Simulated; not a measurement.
# Ta2C(OH)2 MXene under blue phosphorene, AC: dipole of the cell against applied field, fitted and tested on a withheld row

System: Ta2C(OH)2 MXene under blue phosphorene, AC, 2 H, 2 O, 2 Ta, 1 C and 2 P in the cell. Cell as run: a = 3.203, b = 3.203, c = 28.051 Å, angles 90.0, 90.0, 120.0°, 9 atoms.

Method: plane-wave DFT, PBE-D3(BJ), built-in PAW; response to a field along the normal, atoms held. The program's warnings: vacuum below Fermi, vacuum density over bound and xc potential rough in thin density. There is no gap over 0.03 eV, with or without the field. The main runs have no spin polarisation; a magnetic state could lie lower and would change these results. The field series itself is without spin-orbit coupling.

Computed values, one withheld:

```csv
applied field (V/Å),dipole of the cell (e·Å)
-0.2,-0.2208
-0.1,-0.1527
0,-0.0840
0.1,-0.0147
0.2,?
0.35,0.1621
```

Q: Choose a law, fit it, and give the withheld dipole of the cell (applied field = 0.2 V/Å).

**Law.** In a weak field the induced dipole is proportional to the field, so the points should lie on a straight line whose intercept is the permanent dipole. In symbols, p = c0 + c1 F, with dipole of the cell in e·Å.

**Fit.** Least squares on 5 rows: the means are 0.03 for F and -0.06202 for the value; the sums about the means are Sxx = 0.178 and Sxy = 0.123998. So c1 = Sxy/Sxx = 0.696618 and c0 = -0.06202 − c1 × 0.03 = -0.082919.

```csv
applied field (V/Å),computed,fit,computed − fit
-0.2,-0.2208,-0.22224,0.00144
-0.1,-0.1527,-0.15258,-0.00012
0,-0.0840,-0.08292,-0.00108
0.1,-0.0147,-0.01326,-0.00144
0.35,0.1621,0.16090,0.00120
```

The slope, 0.697 e Å²/V, is the response of the cell; times 14.40 eV Å it is a polarisability volume α of 10 Å³. Over the cell's area of 8.884 Å², 4πα/A = 14.2 Å, which in a slab model is d (1 − 1/ε).

**Prediction.** At applied field = 0.2 V/Å the law predicts 0.05640 e·Å. The computed value is 0.0553 e·Å, 0.00110 below the prediction (2.0 % of it). The row lies between fitted rows, so this is an interpolation. The miss is about equal to the rms residual of the fit, 0.00117.

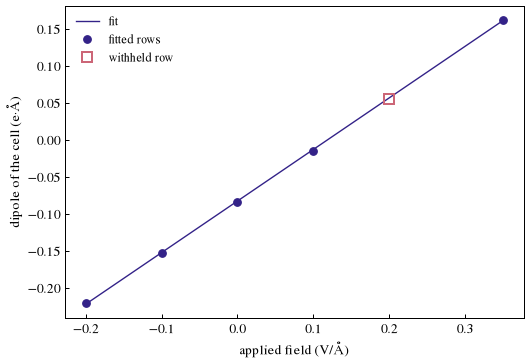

The rows, the fitted law and the withheld row.

Wall times in the study that this comes from, which may hold more runs than are used here (PBE-D3(BJ), Ta2P2H2CO2, 9 atoms, k-mesh 18×18×1, cutoff 420 eV), all on 4 threads of Arm Neoverse V2, shared host:

| run | runs | wall time |
| --- | --- | --- |
| SCF, bands and DOS | 2 | 46 to 54 s each |
| SCF and bands | 4 | 20 to 21 s each |

[Logs are printed without paths, hosts, clocks, repeated set-up lines and the standing remarks that a program may print on its own settings, such as how far it seeks lower states.]

[Hosts, paths, dates, database ids (printed as entryN), source tags and the programs' standing remarks are cut or masked in the printed files.]

[Maps of the electrostatic potential energy from the program leave out the sawtooth potential of an applied field or a dipole correction, so their vacuum need not be flat; planar profiles and work functions include it.]
